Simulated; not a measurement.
Run report: Sm, atomic calculation

The neutral samarium atom in the configuration [Xe] 4f6 6s2 (open shells shared over both j by 2j + 1). The speed of light is set to 411.108 atomic units. Computed at this level: Dirac Kohn-Sham, PBE, spin-unpolarised, spherical densities, point nucleus (the in-house radial solver).

Input file:
```
Z 62
configuration [Xe] 4f6 6s2
relativity Dirac
functional pbe,pbe
spin unpolarised
j_filling average
nucleus point
c 411.108
```

Energies in input and log are in hartree, lengths in bohr.

Log:
```
1s1/2   1   2.0000       -1628.21511475
2s1/2   1   2.0000        -258.09238580
2p1/2   1   2.0000        -245.04746104
2p3/2   1   4.0000        -242.85983113
3s1/2   1   2.0000         -56.33409868
3p1/2   1   2.0000         -50.59670026
3p3/2   1   4.0000         -50.15758044
3d3/2   1   4.0000         -39.54810892
3d5/2   1   6.0000         -39.44031239
4s1/2   1   2.0000         -11.00685436
4p1/2   1   2.0000          -8.79890359
4p3/2   1   4.0000          -8.70338568
4d3/2   1   4.0000          -4.82010938
4d5/2   1   6.0000          -4.80070941
4f5/2   1   2.5714          -0.19712532
4f7/2   1   3.4286          -0.19469701
5s1/2   1   2.0000          -1.42255690
5p1/2   1   2.0000          -0.84285248
5p3/2   1   4.0000          -0.83047604
6s1/2   1   2.0000          -0.12469556
Etot -10077.746063992434
Ekin 10155.855616006074
Encl -23978.574735843587
Eh 3972.55061950464
Exc -227.57756365956135
err 7.637688823338946e-09
it 14
```

Orbitals:

| orbital | occupation | energy (eV) | ⟨r⟩ (bohr) | outer maximum (bohr) |
| --- | --- | --- | --- | --- |
| 1s | 2 | −44306.0 | 0.02429 | 0.0160 |
| 2s | 2 | −7023.1 | 0.1035 | 0.0883 |
| 2p1/2 | 2 | −6668.1 | 0.08775 | 0.0686 |
| 2p3/2 | 4 | −6608.6 | 0.08845 | 0.0692 |
| 3s | 2 | −1532.9 | 0.2689 | 0.247 |
| 3p1/2 | 2 | −1376.8 | 0.2586 | 0.234 |
| 3p3/2 | 4 | −1364.9 | 0.2600 | 0.236 |
| 3d3/2 | 4 | −1076.2 | 0.2315 | 0.189 |
| 3d5/2 | 6 | −1073.2 | 0.2319 | 0.189 |
| 4s | 2 | −299.512 | 0.6092 | 0.567 |
| 4p1/2 | 2 | −239.430 | 0.6250 | 0.574 |
| 4p3/2 | 4 | −236.831 | 0.6281 | 0.576 |
| 4d3/2 | 4 | −131.162 | 0.6699 | 0.587 |
| 4d5/2 | 6 | −130.634 | 0.6710 | 0.588 |
| 5s | 2 | −38.710 | 1.491 | 1.33 |
| 5p1/2 | 2 | −22.935 | 1.690 | 1.46 |
| 5p3/2 | 4 | −22.598 | 1.701 | 1.47 |
| 4f5/2 | 2.571 | −5.364 | 0.9530 | 0.602 |
| 4f7/2 | 3.429 | −5.298 | 0.9547 | 0.602 |
| 6s | 2 | −3.393 | 4.546 | 3.90 |

Slater integrals of the outer shells (hartree):

| integral | value |
| --- | --- |
| F0(6s1/2,6s1/2) | 0.1985 |
| F0(6s1/2,4f7/2) | 0.2593 |
| G3(6s1/2,4f7/2) | 0.0081 |
| F0(6s1/2,4f5/2) | 0.2593 |
| G3(6s1/2,4f5/2) | 0.0081 |
| F0(6s1/2,5p3/2) | 0.2499 |
| G1(6s1/2,5p3/2) | 0.0153 |
| F0(4f7/2,4f7/2) | 0.9902 |

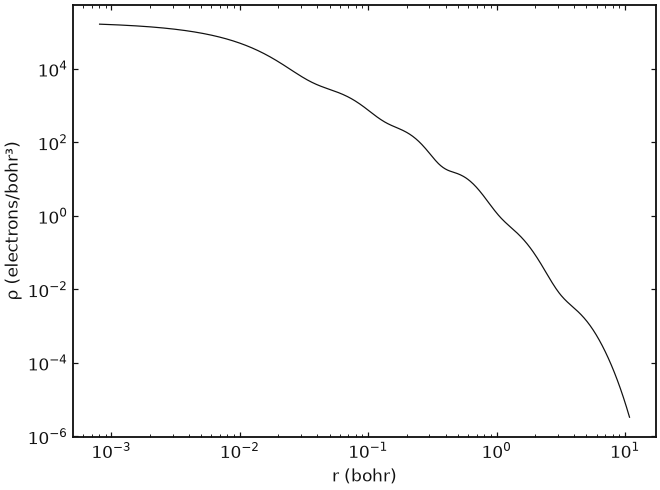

Fig. 1: The electron density ρ(r) on a logarithmic scale. The density falls from 170000 electrons/bohr³ at the inner end (r = 0.00081 bohr) to 0.001 at r = 5.39 bohr, a common measure of the size of an atom or ion. The highest occupied orbital, 6s (⟨r⟩ = 4.55 bohr, −3.39 eV), is also the most diffuse and sets the fall-off far out: over the last part drawn ln ρ falls by 1.1 per bohr, against 2√(−2ε) = 1.0 for the pure exponential. The steps in the slope mark the shells; the radial density has its minima at 0.033, 0.14 and 0.40 bohr.

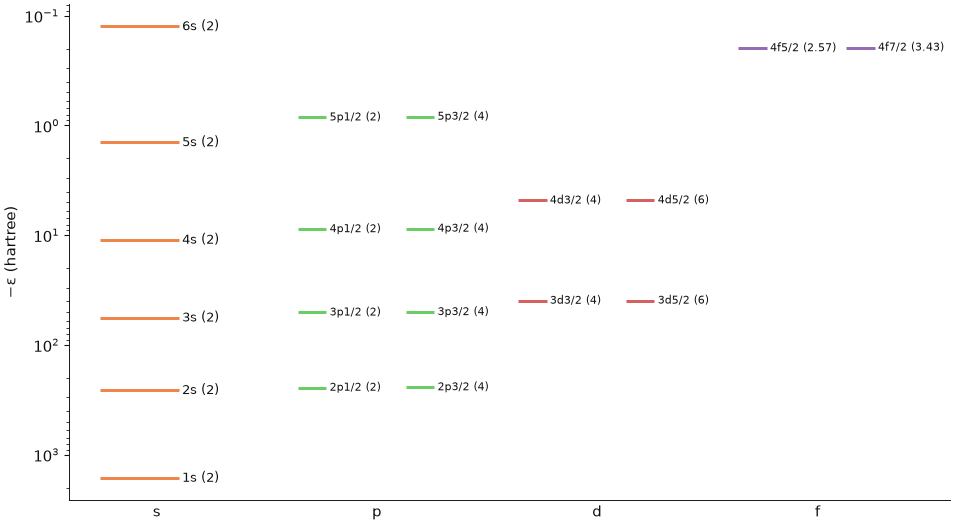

Fig. 2: All occupied levels, on a logarithmic scale of binding energy, are drawn (occupations in brackets, the lower j at the left of each column). The highest occupied level is 6s at −0.125 hartree. The highest 5 occupied levels, from the top down, are 6s (−0.125 hartree), 4f7/2 (−0.195 hartree), 4f5/2 (−0.197 hartree), 5p3/2 (−0.830 hartree), 5p1/2 (−0.843 hartree). Spin-orbit splittings: 4f 0.00243 hartree, 5p 0.0124 hartree, 4d 0.0194 hartree, 4p 0.0955 hartree. The open 4f shell lies under a filled one.

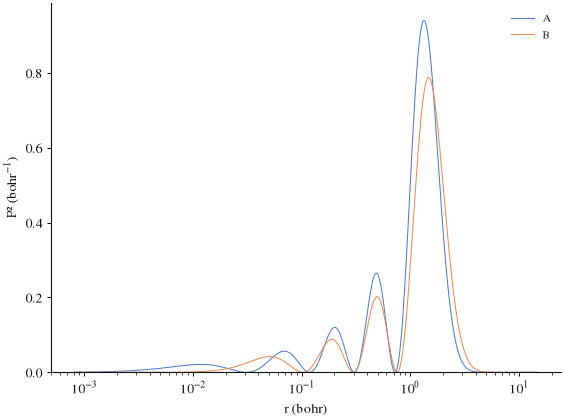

Fig. 3: The radial probability densities P² (large components) of 5p3/2 and 5s. A is 5s; B is 5p3/2. 5s: outer maximum at 1.33 bohr, ⟨r⟩ = 1.49 bohr, 4 nodes, eigenvalue −38.7 eV; 5p3/2: outer maximum at 1.47 bohr, ⟨r⟩ = 1.70 bohr, 3 nodes, eigenvalue −22.6 eV.

Results in brief:

| quantity | value |
| --- | --- |
| outcome | converged |
| total energy | −10077.7461 hartree |
| kinetic energy | 10155.8556 hartree |
| electron–nucleus energy | −23978.5747 hartree |
| Hartree energy | 3972.5506 hartree |
| exchange–correlation energy | −227.577564 hartree |
| radius at density 0.001 e/bohr³ | 5.39 bohr |
| SCF iterations | 14 |
| hardware | 1 CPU thread, shared host |

Remarks:

The speed of light is 3 times its true value, so the relativistic shifts and splittings are not those of the real element.

Timing: the run behind this needed 0.22 s of wall time on one thread (processor not recorded).
